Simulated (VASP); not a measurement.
**Cu: geometry relaxation (part 1 of 2)**

The run: geometry relaxation of Cu (1 atom in the cell). Method and program: Kohn-Sham DFT of a periodic cell, r2SCAN with rVV10, VASP PAW PBE potentials, recommended, no spin polarisation (VASP 6.6.1).

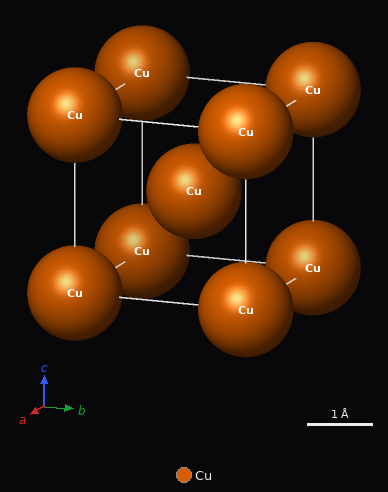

Figure 1. The input geometry (spheres-only view of the cell 2 times as large as that of the calculation, set on its symmetry axes, seen slightly off an axis).

### INCAR
```
SYSTEM = Cu
PREC = Accurate
ENCUT = 600
EDIFF = 1E-7
ISMEAR = 0
SIGMA = 0.1
LREAL = .FALSE.
LASPH = .TRUE.
NELM = 100
ALGO = Normal
ISIF = 3
LWAVE = .FALSE.
LCHARG = .FALSE.
METAGGA = R2SCAN
LMIXTAU = .TRUE.
LUSE_VDW = .TRUE.
IVDW_NL = 2
BPARAM = 11.95
CPARAM = 0.0093
IBRION = 2
NSW = 90
EDIFFG = -0.005
```

### KPOINTS
```
regular mesh
0
G
  20 20 20
  0 0 0
```

### POSCAR
```
Cu
1.0
   -1.4341921400      1.4341921400      1.4341921400
    1.4341921400     -1.4341921400      1.4341921400
    1.4341921400      1.4341921400     -1.4341921400
Cu
1
Direct
    0.0000000000      0.0000000000      0.0000000000
```

Run on 1 thread of Intel Xeon (Sapphire Rapids), 64 GiB of memory available, shared host.

Launch command:
```bash
cat potpaw_PBE.64/Cu/POTCAR > POTCAR
mpirun -np 1 vasp_std > vasp.out
```

### OSZICAR
```
N       E                     dE             d eps       ncg     rms          rms(c)
DAV:   1     0.319411342653E+02    0.31941E+02   -0.63342E+03  4745   0.235E+03
DAV:   2    -0.125605498693E+02   -0.44502E+02   -0.42642E+02  4630   0.213E+02
DAV:   3    -0.130840474114E+02   -0.52350E+00   -0.52234E+00  5386   0.335E+01
DAV:   4    -0.130883019656E+02   -0.42546E-02   -0.42540E-02  5376   0.274E+00
DAV:   5    -0.130883698707E+02   -0.67905E-04   -0.67905E-04  5255   0.289E-01    0.788E+00
DAV:   6    -0.111331785168E+02    0.19552E+01   -0.28839E+01  4893   0.132E+02    0.589E+00
DAV:   7    -0.105022237187E+02    0.63095E+00   -0.58989E+00  4929   0.569E+01    0.510E-01
DAV:   8    -0.104997349704E+02    0.24887E-02   -0.14147E-01  5330   0.900E+00    0.985E-01
DAV:   9    -0.104918686335E+02    0.78663E-02   -0.17808E-01  5726   0.992E+00    0.130E-01
DAV:  10    -0.104925430791E+02   -0.67445E-03   -0.12608E-03  4798   0.689E-01    0.124E-01
DAV:  11    -0.104925030665E+02    0.40013E-04   -0.32038E-04  6850   0.351E-01    0.702E-02
DAV:  12    -0.104924614405E+02    0.41626E-04   -0.75398E-04  5128   0.569E-01    0.149E-02
DAV:  13    -0.104924911163E+02   -0.29676E-04   -0.12705E-04  4818   0.182E-01    0.119E-02
DAV:  14    -0.104924946132E+02   -0.34969E-05   -0.11432E-05  5006   0.634E-02    0.187E-03
DAV:  15    -0.104924938580E+02    0.75525E-06   -0.80431E-07  4755   0.189E-02    0.184E-04
DAV:  16    -0.104924942906E+02   -0.43261E-06   -0.32956E-08  2577   0.405E-03    0.932E-05
DAV:  17    -0.104924939778E+02    0.31276E-06   -0.97694E-09  2334   0.202E-03    0.666E-05
DAV:  18    -0.104924940243E+02   -0.46477E-07   -0.13695E-09  2327   0.691E-04
   1 F= -.10492494E+02 E0= -.10491023E+02  d E =-.104925E+02
       N       E                     dE             d eps       ncg     rms          rms(c)
DAV:   1    -0.112670996852E+02   -0.77461E+00   -0.14381E+01  4844   0.958E+01    0.732E+00
DAV:   2    -0.107372253092E+02    0.52987E+00   -0.12631E+01  4852   0.836E+01    0.300E+00
DAV:   3    -0.105101124045E+02    0.22711E+00   -0.22131E+00  4917   0.339E+01    0.114E+00
DAV:   4    -0.104871864027E+02    0.22926E-01   -0.16151E-01  5855   0.603E+00    0.419E-01
DAV:   5    -0.104961031680E+02   -0.89168E-02   -0.46488E-02  4983   0.407E+00    0.708E-02
DAV:   6    -0.104962496427E+02   -0.14647E-03   -0.31396E-03  5335   0.119E+00    0.556E-02
DAV:   7    -0.104962535436E+02   -0.39009E-05   -0.24125E-04  5274   0.340E-01    0.115E-02
DAV:   8    -0.104962643242E+02   -0.10781E-04   -0.23362E-05  4945   0.759E-02    0.937E-04
DAV:   9    -0.104962625685E+02    0.17557E-05   -0.16128E-06  4633   0.227E-02    0.943E-04
DAV:  10    -0.104962633472E+02   -0.77872E-06   -0.48501E-07  2959   0.173E-02    0.101E-03
DAV:  11    -0.104962634765E+02   -0.12921E-06   -0.24344E-07  2349   0.103E-02    0.181E-04
DAV:  12    -0.104962635700E+02   -0.93513E-07   -0.12372E-08  2319   0.267E-03
   2 F= -.10496264E+02 E0= -.10494880E+02  d E =-.376955E-02
       N       E                     dE             d eps       ncg     rms          rms(c)
DAV:   1    -0.106161965145E+02   -0.11993E+00   -0.23250E+00  4826   0.417E+01    0.277E+00
DAV:   2    -0.105298023181E+02    0.86394E-01   -0.16919E+00  4871   0.299E+01    0.108E+00
DAV:   3    -0.105021017267E+02    0.27701E-01   -0.31525E-01  4921   0.129E+01    0.484E-01
DAV:   4    -0.104985337720E+02    0.35680E-02   -0.30144E-02  6390   0.287E+00    0.176E-01
DAV:   5    -0.104991742860E+02   -0.64051E-03   -0.52149E-03  5122   0.145E+00    0.117E-02
DAV:   6    -0.104991768162E+02   -0.25302E-05   -0.66889E-05  5776   0.136E-01    0.202E-02
DAV:   7    -0.104991888751E+02   -0.12059E-04   -0.19401E-05  5001   0.871E-02    0.748E-03
DAV:   8    -0.104991885681E+02    0.30695E-06   -0.10539E-05  5105   0.588E-02    0.914E-04
DAV:   9    -0.104991895741E+02   -0.10060E-05   -0.32657E-07  4742   0.898E-03    0.242E-04
DAV:  10    -0.104991893269E+02    0.24718E-06   -0.22977E-08  2326   0.385E-03    0.559E-04
DAV:  11    -0.104991893076E+02    0.19283E-07   -0.67104E-08  2313   0.526E-03
   3 F= -.10499189E+02 E0= -.10497768E+02  d E =-.669528E-02
       N       E                     dE             d eps       ncg     rms          rms(c)
DAV:   1    -0.104993044018E+02   -0.11507E-03   -0.21910E-03  4830   0.125E+00    0.877E-02
DAV:   2    -0.104992104458E+02    0.93956E-04   -0.17766E-03  4868   0.971E-01    0.367E-02
DAV:   3    -0.104991876409E+02    0.22805E-04   -0.33700E-04  4869   0.419E-01    0.145E-02
DAV:   4    -0.104991869338E+02    0.70713E-06   -0.25643E-05  5799   0.793E-02    0.504E-03
DAV:   5    -0.104991883551E+02   -0.14213E-05   -0.52710E-06  4819   0.442E-02    0.271E-04
DAV:   6    -0.104991882340E+02    0.12110E-06   -0.17067E-07  2581   0.808E-03    0.666E-04
DAV:   7    -0.104991880791E+02    0.15490E-06   -0.40298E-08  2313   0.428E-03    0.102E-04
DAV:   8    -0.104991881363E+02   -0.57214E-07   -0.53518E-09  2315   0.102E-03
   4 F= -.10499188E+02 E0= -.10497768E+02  d E =-.669411E-02
```

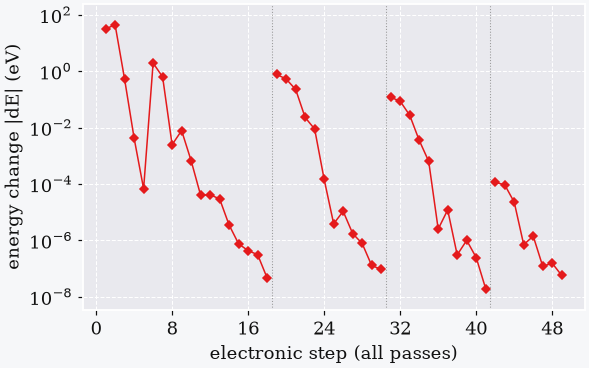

Figure 2. Convergence of the self-consistent field: energy change |dE| against the electronic step. Each stretch between dotted lines is the SCF of one geometry step of a relaxation. The 4 ionic steps take 8 to 18 electronic steps each. The density is held fixed in the first few steps, and dE rises again when its update begins.

### Parts of OUTCAR
```
SYSTEM = Cu
   PREC = Accurate
   ENCUT = 600
   EDIFF = 1E-7
   ISMEAR = 0
   LREAL = .FALSE.
   LASPH = .TRUE.
   NELM = 100
   ISIF = 3
   METAGGA = R2SCAN
   IVDW_NL = 2
   BPARAM = 11.95
   IBRION = 2
   NSW = 90
   EDIFFG = -0.005

 ion  position               nearest neighbor table
   1  0.000  0.000  0.000-

  LATTYP: Found a body centered cubic cell.
 ALAT       =     2.8683842800

  Lattice vectors:

 A1 = (  -1.4341921400,   1.4341921400,   1.4341921400)
 A2 = (   1.4341921400,  -1.4341921400,   1.4341921400)
 A3 = (   1.4341921400,   1.4341921400,  -1.4341921400)

Analysis of symmetry for initial positions (statically):
=====================================================================
 Subroutine PRICEL returns:
 Original cell was already a primitive cell.

 Routine SETGRP: Setting up the symmetry group for a
 body centered cubic supercell.

 Subroutine GETGRP returns: Found 48 space group operations
 (whereof 48 operations were pure point group operations)
 out of a pool of 48 trial point group operations.

The static configuration has the point symmetry O_h .

Analysis of symmetry for dynamics (positions and initial velocities):
=====================================================================
 Subroutine PRICEL returns:
 Original cell was already a primitive cell.

 Routine SETGRP: Setting up the symmetry group for a
 body centered cubic supercell.

 Subroutine GETGRP returns: Found 48 space group operations
 (whereof 48 operations were pure point group operations)
 out of a pool of 48 trial point group operations.

The dynamic configuration has the point symmetry O_h .

 Subroutine INISYM returns: Found 48 space group operations
 (whereof 48 operations are pure point group operations),
 and found     1 'primitive' translations

----------------------------------------------------------------------------------------

                                     Primitive cell

  volume of cell :      11.8000

  direct lattice vectors                    reciprocal lattice vectors
    -1.434192140  1.434192140  1.434192140     0.000000000  0.348628323  0.348628323
     1.434192140 -1.434192140  1.434192140     0.348628323  0.000000000  0.348628323
     1.434192140  1.434192140 -1.434192140     0.348628323  0.348628323  0.000000000

  length of vectors
     2.484093654  2.484093654  2.484093654     0.493034902  0.493034902  0.493034902

  position of ions in fractional coordinates (direct lattice)
     0.000000000  0.000000000  0.000000000

  ion indices of the primitive-cell ions
   primitive index   ion index
                 1           1

----------------------------------------------------------------------------------------

 KPOINTS: regular mesh

Automatic generation of k-mesh.
 Grid dimensions read from file:
 generate k-points for:   20   20   20

 Generating k-lattice:

  Cartesian coordinates                     Fractional coordinates (reciprocal lattice)
     0.000000000  0.017431416  0.017431416     0.050000000  0.000000000  0.000000000
     0.017431416  0.000000000  0.017431416     0.000000000  0.050000000  0.000000000
     0.017431416  0.017431416  0.000000000     0.000000000  0.000000000  0.050000000

  Length of vectors
     0.024651745  0.024651745  0.024651745

  Shift w.r.t. Gamma in fractional coordinates (k-lattice)
     0.000000000  0.000000000  0.000000000

 Subroutine IBZKPT returns following result:
 ===========================================

 Found    256 irreducible k-points:

 Following reciprocal coordinates:
            Coordinates               Weight
  0.000000  0.000000  0.000000      1.000000
  0.050000  0.000000  0.000000     12.000000
  0.100000  0.000000  0.000000     12.000000
  0.150000  0.000000  0.000000     12.000000
  0.200000  0.000000  0.000000     12.000000
  0.250000  0.000000  0.000000     12.000000
  0.300000  0.000000  0.000000     12.000000
  0.350000  0.000000  0.000000     12.000000
  0.400000  0.000000  0.000000     12.000000
  0.450000  0.000000  0.000000     12.000000
  0.500000  0.000000  0.000000      6.000000
  0.050000  0.050000  0.000000     24.000000
  0.100000  0.050000  0.000000     48.000000
  0.150000  0.050000 -0.000000     48.000000
  0.200000  0.050000  0.000000     48.000000
  0.250000  0.050000  0.000000     48.000000
  0.300000  0.050000  0.000000     48.000000
  0.350000  0.050000  0.000000     48.000000
  0.400000  0.050000  0.000000     48.000000
  0.450000  0.050000  0.000000     48.000000
  0.100000  0.100000  0.000000     24.000000
  0.150000  0.100000  0.000000     48.000000
  0.200000  0.100000  0.000000     48.000000
  0.250000  0.100000  0.000000     48.000000
 [... further k-points ...]
   k-points           NKPTS =    256   k-points in BZ     NKDIM =    256   number of bands    NBANDS=      9
   number of dos      NEDOS =    301   number of ions     NIONS =      1
   total plane-waves  NPLWV =   8000
   dimension x,y,z NGX =    20 NGY =   20 NGZ =   20
   dimension x,y,z NGXF=    40 NGYF=   40 NGZF=   40
   ions per type =               1
   NGX,Y,Z   is equivalent  to a cutoff of  13.38, 13.38, 13.38 a.u.
   NGXF,Y,Z  is equivalent  to a cutoff of  26.77, 26.77, 26.77 a.u.
 SYSTEM =  Cu
   PREC   = accura    normal or accurate (medium, high low for compatibility)
   ISTART =      0    job   : 0-new  1-cont  2-samecut
   ICHARG =      2    charge: 1-file 2-atom 10-const
   ISPIN  =      1    spin polarized calculation?
   LNONCOLLINEAR =      F non collinear calculations
   LSORBIT =      F    spin-orbit coupling
   LASPH  =      T    aspherical Exc in radial PAW
   ENCUT  =  600.0 eV  44.10 Ry    6.64 a.u.   4.96  4.96  4.96*2*pi/ulx,y,z
   NELM   =    100;   NELMIN=  2; NELMDL= -5     # of ELM steps
   EDIFF  = 0.1E-06   stopping-criterion for ELM
   LREAL  =      F    real-space projection
   EDIFFG = -.5E-02   stopping-criterion for IOM
   NSW    =     90    number of steps for IOM
   IBRION =      2    ionic relax: 0-MD 1-quasi-New 2-CG
   NFREE  =      1    steps in history (QN), initial steepest desc. (CG)
   ISIF   =      3    stress and relaxation
   ISYM   =      2    0-nonsym 1-usesym 2-fastsym
   POTIM  = 0.5000    time-step for ionic-motion
   TEBEG  =    0.0;   TEEND  =   0.0 temperature during run
   PSTRESS=    0.0 pullay stress
   NELECT =      11.0000    total number of electrons
   NUPDOWN=      -1.0000    fix difference up-down
   EMIN   =  10.00;   EMAX   =-10.00  energy-range for DOS
   EFERMI =   0.00;   METHOD = LEGACY
   ISMEAR =     0;   SIGMA  =   0.10  broadening in eV -4-tet -1-fermi 0-gaus
   EFERMI_NEDOS =   21; number of points for ismear=-14 and -15
   IALGO  =     38    algorithm
   IMIX   =      4    mixing-type and parameters
     AMIX     =   0.40;   BMIX     =  1.00
     AMIX_MAG =   1.60;   BMIX_MAG =  1.00
  volume/ion in A,a.u.               =      11.80        79.63
  Fermi-wavevector in a.u.,A,eV,Ry     =   1.599233  3.022112 34.797525  2.557546
  Thomas-Fermi vector in A             =   2.696558
   LORBIT       =      0    0 simple, 1 ext, 2 COOP (PROOUT), +10 PAW based schemes
   METAGGA = R2SCAN    functional components
   LHFCALC =     F    Hartree Fock is set to
   AEXX    =    0.0000 exact exchange contribution
   IVDW_NL    =     2    kernel type
   BPARAM     =11.9500
   IVDW    =     0    specifies the selected vdW correction
   LEPSILON=     F    determine dielectric tensor
   LRPA    =     F    only Hartree local field effects (RPA)
 conjugate gradient relaxation of ions
 non-spin polarized calculation
 Gauss-broadening in eV      SIGMA  =   0.10
  energy-cutoff  :      600.00
  volume of cell :       11.80
 maximum number of plane-waves:       420
   NGX =  9   NGY =  9   NGZ =  9

--------------------------------------- Ionic step        1  -------------------------------------------

 number of electron      10.9999995 magnetization
```

The VASP run behind this took 4.4 min of wall time on one MPI rank of Intel Xeon Platinum 8488C (Sapphire Rapids). The machine was shared, so the time is rough.
